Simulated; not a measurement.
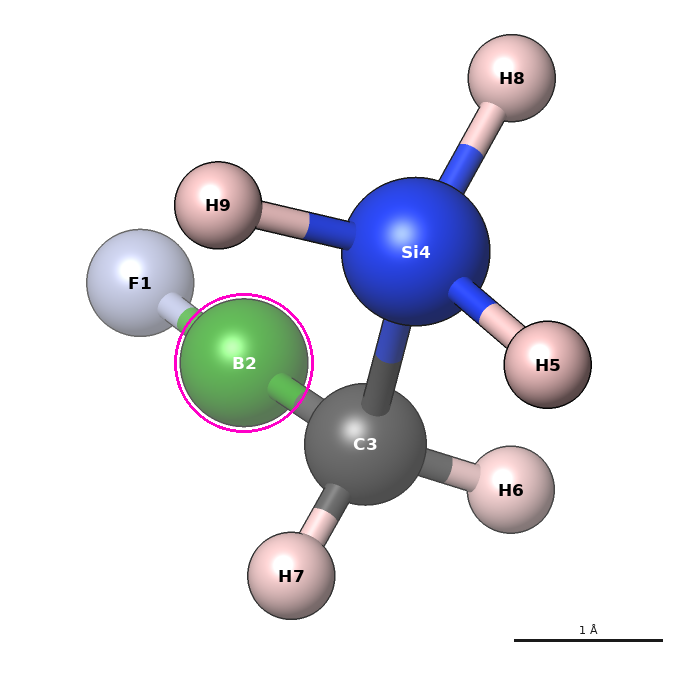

Orthographic view. Atoms fade into the background with distance from the viewer. Charge +1, singlet. Computed geometry: PBE-D4/def2-SVP optimisation. No frequency run is at hand to confirm it as a minimum.

Name the neighbours of the circled atom.

Answer. The circled atom is B2; it is bonded to F1, C3.

Which two atoms are farthest apart in space?

Answer. F1 and H5, 5.17 Å.

Of C3 and Si4, which is nearer the viewer?

Answer. Si4; the bond to C3 points away from the viewer, so it looks shorter than its 2.00 Å.

Which atom is farthest from the viewer?

Answer. F1, 2.4 Å behind the mean position.

A run of the calculation behind this (9 atoms in its input) took 24 s of wall time on 2 threads of Intel Xeon Platinum 8175M. The host was shared with other jobs. The program was a development build.
